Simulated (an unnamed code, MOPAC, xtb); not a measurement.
**C10ClCo2O9Rh: the dipole moment, rung by rung**

The species is C10ClCo2O9Rh (23 atoms), meant as a singlet with charge 0. Geometry: a GFN2-xTB relaxation, a rough one for these elements and not checked as a minimum.

```xyz
23

C     0.1047   -0.0025   -1.3403
Cl    0.2354   -0.0021   -3.0320
Co    0.7354   -1.2386    0.0395
C     2.4345   -1.4729   -0.4805
O     3.5012   -1.6721   -0.8288
C     0.7782   -1.4962    1.8278
O     0.8399   -1.7065    2.9479
C     0.0964   -2.7539   -0.6662
O    -0.2595   -3.7303   -1.1375
Rh   -1.4663    0.0282   -0.0183
C    -2.5502   -1.3762   -0.7374
O    -3.2326   -2.1775   -1.1763
C    -1.9623    0.0517    1.8718
O    -2.3252    0.0818    2.9525
C    -2.4861    1.4699   -0.7577
O    -3.1247    2.2968   -1.2146
Co    0.7847    1.2026    0.0433
C     2.4791    1.3794   -0.5160
O     3.5407    1.5402   -0.8979
C     0.1924    2.7558   -0.6182
O    -0.1323    3.7609   -1.0503
C     0.8649    1.4349    1.8338
O     0.9517    1.6269    2.9555
```

Each level gives the dipole moment (D). The values are calculated.

```
                       level            kind  program  value (D)
                         PM6  semi-empirical    MOPAC       2.06
                         PM7  semi-empirical    MOPAC       8.23
                    GFN1-xTB  semi-empirical      xtb       1.62
                    GFN2-xTB  semi-empirical      xtb       1.22
                   HF/STO-3G    Hartree–Fock  unnamed       4.25
                    HF/3-21G    Hartree–Fock  unnamed       2.99
HF/def2-SVP (core potential)    Hartree–Fock  unnamed       2.96
                 SVWN5/3-21G             LDA  unnamed       1.18
                 BLYP/STO-3G             GGA  unnamed       1.85
                  PBE/STO-3G             GGA  unnamed       1.88
```

All-electron rows without a relativistic Hamiltonian named are non-relativistic, while core potentials hold scalar relativity, so basis and relativity change together. The values span 1.18 to 8.23 D. Sets without polarisation functions give poor dipoles.

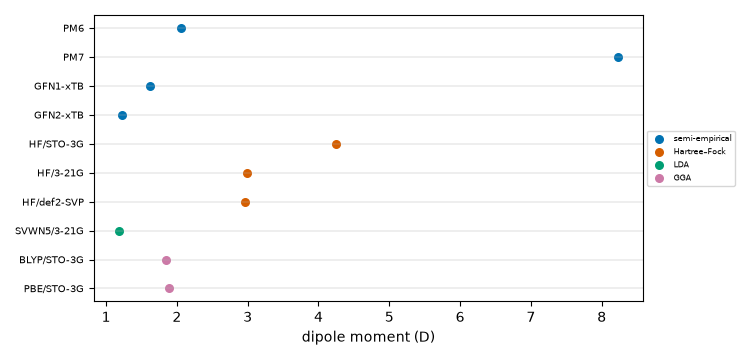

The values of the table, level by level.

Wall-clock times with 23 atoms in the input: unnamed code (6 runs), 21 s to 7 min each on 8 threads of Arm Neoverse V1. The hosts were shared with other jobs. The unnamed code was a development build.
